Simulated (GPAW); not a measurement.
# Screening of a field by 1T-HgI2 monolayer, part 2 of 2

How does 1T-HgI2 monolayer screen a perpendicular field?

GPAW 26.7.0; GPAW, PAW setups; layer in a repeated cell with vacuum, relaxation of atoms and in-plane cell (the session's first sound run).

So far. Step 5 (In a field): The dipole is now -0.0511 e Å, against 5.7e-4 in the run without a field. Step 8 (Field on): The dipole is now 0.0511 e Å, against 5.7e-4 in the run without a field.

**9. In a field**

Level of this step: GPAW, PAW setups; slab in vacuum (GPAW).

The input, run.py:

```python
import json
import numpy as np
from ase import Atoms
from gpaw import GPAW, PW
from gpaw.external import ConstantElectricField

slab = Atoms(
    ['I', 'Hg', 'I'],
    positions=[
        [2.19421, 1.26683, 9.00000],
        [0.00000, -0.00000, 10.73992],
        [-0.00000, 2.53365, 12.47983]],
    cell=[[4.38842, -0.0, 0.0], [-2.19421, 3.80049, 0.0], [0.0, 0.0, 21.4798]],
    pbc=[True, True, False])

slab.calc = GPAW(mode=PW(400), xc='PBE', kpts={'size': (9, 9, 1), 'gamma': True},
                 occupations={'name': 'fermi-dirac', 'width': 0.05}, nbands='160%',
                 convergence={'density': 1e-05}, maxiter=200,
                 poissonsolver={'dipolelayer': 'xy'},
                 external=ConstantElectricField(0.2, [0, 0, 1]),
                 symmetry={'tolerance': 1e-3}, txt='slab.txt')
result = {}
energy = slab.get_potential_energy()
fermi = slab.calc.get_fermi_level()
v = slab.calc.get_electrostatic_potential().mean((0, 1)) - fermi
n = slab.calc.get_pseudo_density().mean((0, 1))
L = slab.cell[2, 2]
z = np.arange(len(v)) * L / len(v)
low, high = slab.positions[:, 2].min(), slab.positions[:, 2].max()
below, above = np.interp([low - 6.8, high + 6.8], z, v)
slopes = [np.interp(x, z, np.gradient(v, z)) for x in (low - 6.8, high + 6.8)]
eps = np.array([[slab.calc.get_eigenvalues(k, s) for k in range(len(slab.calc.get_ibz_k_points()))]
                for s in range(slab.calc.get_number_of_spins())]) - fermi
top, bottom = eps[eps < 0].max(), eps[eps > 0].min()
dipole = slab.get_dipole_moment()[2]
print(f'energy {energy:.4f} eV, Fermi level {fermi:.4f} eV, dipole {dipole:.5f} e A')
print(f'potential 6.8 A off the faces, from the Fermi level: lower {below:.4f} eV, upper {above:.4f} eV')
print(f'slope of the potential there: lower {slopes[0]:.5f}, upper {slopes[1]:.5f} eV/A')
print(f'nearest levels on the mesh: {top:.4f} and {bottom:.4f} eV')
print('magnetic moment', round(slab.get_magnetic_moment(), 3))
result.update(energy=energy, fermi=fermi, dipole=dipole, below=below, above=above, slopes=slopes, edges=[top, bottom],
              z=z.tolist(), v=v.tolist(), n=n.tolist(), positions=slab.positions.tolist(),
              forces=slab.get_forces(apply_constraint=False).tolist(), moments=slab.get_magnetic_moments().tolist())
json.dump(result, open('result.json', 'w'))
```

The run is started by

```console
OMP_NUM_THREADS=1 OPENBLAS_NUM_THREADS=1 python run.py
```

What it wrote:

```text
energy -4.6499 eV, Fermi level -2.6714 eV, dipole 0.10215 e A
potential 6.8 A off the faces, from the Fermi level: lower 6.0138 eV, upper 4.9056 eV
slope of the potential there: lower -0.00006, upper 0.00006 eV/A
nearest levels on the mesh: -0.7855 and 0.7731 eV
magnetic moment 0.0
```

It took 2.9 min on 1 thread of AMD EPYC 7R13 (Zen 3), shared host; peak memory 0.38 GiB.

Table of electrostatic potential energy of an electron (without an applied field's), less the Fermi level, planar mean by z:

| z (Å) | electrostatic potential energy of an electron (without an applied field's), less the Fermi level, planar mean (eV) |
| --- | --- |
| 0 | 5.46 |
| 2 | 6.01 |
| 4 | 6.01 |
| 6 | 6.00 |
| 8 | 3.41 |
| 10 | -1.39 |
| 12 | -5.61 |
| 14 | 4.38 |
| 16 | 4.90 |
| 18 | 4.91 |
| 20 | 4.91 |

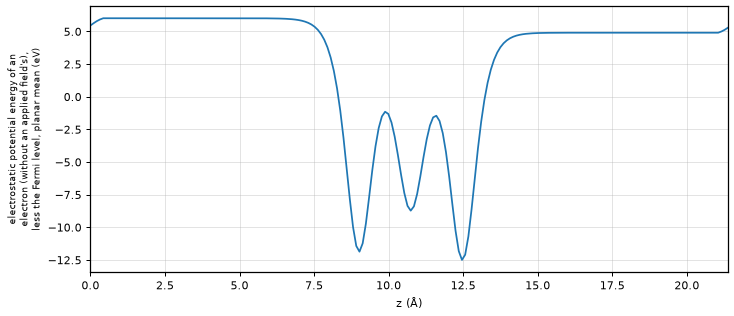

Electrostatic potential energy of an electron (without an applied field's), less the Fermi level, planar mean, plotted against z.

The dipole is now 0.102 e Å, against 5.7e-4 in the run without a field.

**10. In a field**

Changes to run.py since step 9:

```diff
@@ -19,3 +19,3 @@
                  poissonsolver={'dipolelayer': 'xy'},
-                 external=ConstantElectricField(0.2, [0, 0, 1]),
+                 external=ConstantElectricField(0.3, [0, 0, 1]),
                  symmetry={'tolerance': 1e-3}, txt='slab.txt')
```

What it wrote:

```text
energy -4.6627 eV, Fermi level -2.6730 eV, dipole 0.15326 e A
potential 6.8 A off the faces, from the Fermi level: lower 6.2939 eV, upper 4.6311 eV
slope of the potential there: lower -0.00006, upper 0.00006 eV/A
nearest levels on the mesh: -0.7842 and 0.7722 eV
magnetic moment 0.0
```

The job ended after 3.1 min (1 thread; peak memory 0.38 GiB).

The dipole is now 0.153 e Å, against 5.7e-4 in the run without a field.

**11. The series**

The members are put on one axis.

This step: induced dipole against applied field (GPAW 26.7.0).

The dipole along the normal by field:

| field (V/Å) | dipole along the normal (e·Å) |
| --- | --- |
| -0.200 | -0.102 |
| -0.100 | -0.0511 |
| -0.050 | -0.0255 |
| 0.000 | 5.7e-4 |
| 0.050 | 0.0255 |
| 0.100 | 0.0511 |
| 0.200 | 0.102 |
| 0.300 | 0.153 |

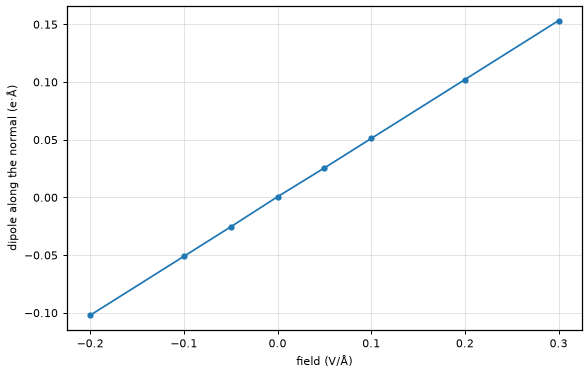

Dipole along the normal against field.

**12. A changed run**

One more run, with changed settings.

This step: GPAW, PAW setups; slab in vacuum (GPAW 26.7.0).

Changes to run.py since step 10:

```diff
@@ -4,3 +4,2 @@
 from gpaw import GPAW, PW
-from gpaw.external import ConstantElectricField
 
@@ -13,3 +12,3 @@
     cell=[[4.38842, -0.0, 0.0], [-2.19421, 3.80049, 0.0], [0.0, 0.0, 21.4798]],
-    pbc=[True, True, False])
+    pbc=[True, True, True])
 
@@ -17,5 +16,4 @@
                  occupations={'name': 'fermi-dirac', 'width': 0.05}, nbands='160%',
-                 convergence={'density': 1e-05}, maxiter=200,
+                 convergence={'density': 1e-05}, maxiter=50,
                  poissonsolver={'dipolelayer': 'xy'},
-                 external=ConstantElectricField(0.3, [0, 0, 1]),
                  symmetry={'tolerance': 1e-3}, txt='slab.txt')
```

What it wrote:

```text
AssertionError
```

Wall time 1.9 s (1 thread); peak memory 0.15 GiB.

The input was rejected at the start.

The fault put into the input: a dipole layer in a cell that repeats along the normal (pbc_z = true).

**13. Summary of results**

```yaml
work_function_both_faces_fermi_level_placed_in_the_gap_by_the_smearing: 5.46 eV
ionisation_energy_from_the_upper_face_highest_filled_level_on_the_mesh: 6.24 eV
electron_affinity_from_the_upper_face_lowest_empty_kohn_sham_level_on_the_mesh: 4.68 eV
dipole_along_the_normal: 5.7e-4 e Å, near the numerical noise
induced_dipole_per_field: 0.511 e Å per V/Å
out_of_plane_polarisability_per_area_alpha_eps_0_a: 5.54 Å
```

What this shows: The field induces 0.511 e Å per V/Å, a polarisable thickness α/(ε0 A) of 5.54 Å beside 3.48 Å between the outermost nuclei. A perfect conductor would give the distance between its two image planes; a dielectric of thickness t gives t(1 - 1/ε). The levels nearest the Fermi level on the mesh lie 1.56 eV apart, so the slab is gapped there: the smearing puts the Fermi level inside the gap, and from either face the ionisation energy is the work function plus 0.79 eV. Both are Kohn-Sham levels on the mesh, and semilocal gaps are too small, so the affinity tends to come out too large and the ionisation energy too small. The induced dipole is linear in the field over this range. The starting lattice was a guess from atomic radii; the relaxation moved it by 18 %. With elements this heavy, spin-orbit coupling can move band edges by tenths of an eV. The small printed dipole stands for a step of -6.2 meV from the lower to the upper face, and the probes find -4.7 meV; values this small are near the numerical noise of both. The layer's cell and atoms come from the relaxation; spin-orbit coupling and temperature are left out.

[Logs are printed without paths, hosts, clocks, repeated set-up lines and the standing remarks that a program may print on its own settings, such as how far it seeks lower states.]

[Hosts, paths, dates, database ids (printed as entryN), source tags and the programs' standing remarks are cut or masked in the printed files.]
